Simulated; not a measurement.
# Band structure of ZrS₂

A single layer of ZrS₂ with a hexagonal cell, 3.1 Å from its lowest to its highest nuclei, a = 3.525 Å in the plane. These bands were computed with PBEsol and spin–orbit coupling (a plane-wave cutoff of 420 eV and 9 × 9 × 1 k-points). Dots are the computed points. Zero is the top of the valence band.

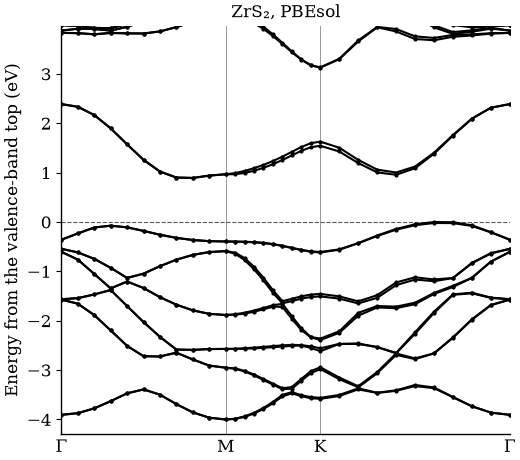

**Where on the path does the valence band peak?** Between Γ and K (about 40 % of the way from Γ).

**Where is the bottom of the conduction band?** Between M and Γ (about 20 % of the way from M).

**Is the gap on this path direct, and how large is it?** Indirect, 0.89 eV; the smallest vertical gap is 1.10 eV.

PBEsol as a rule gives too small a gap, so the measured one is probably larger.

Cost of the run (SCF and bands, PBEsol, spin-orbit, ZrS2, 3 atoms, k-mesh 9×9×1, cutoff 420 eV): 25 s of wall time on 4 threads of Arm Neoverse V1, shared host.
